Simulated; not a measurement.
# Where Se sits on Al(110)

Se atoms on one face of an Al(110) slab of five planes, one for every nine atoms of the outermost plane. The atoms were relaxed with RPBE. Deeper planes are drawn paler.

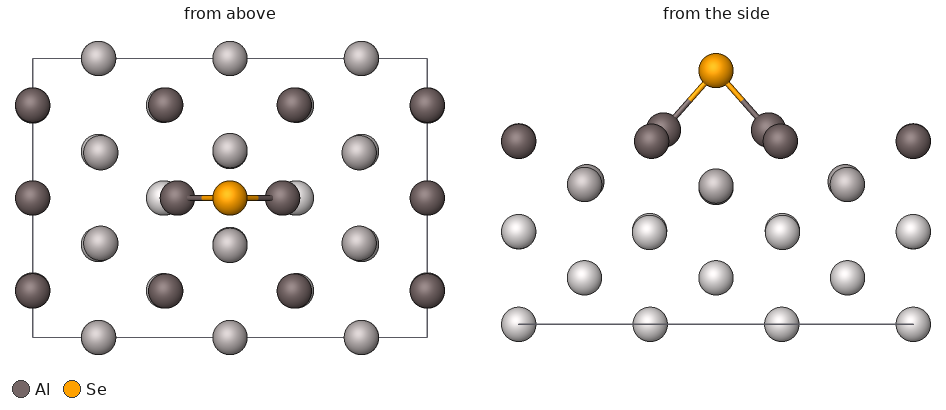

Each Se sits on a bridge between two atoms, 2.10 Å above the outermost plane of Al, with Se–Al distances of 2.44 Å. Whether another site would be lower in energy isn't told by this run.

Measured cost: 7.2 min on 4 threads of Arm Neoverse V2, shared host (relaxation of atoms, RPBE, Al45Se, 46 atoms, k-mesh 3×4×1, cutoff 420 eV).
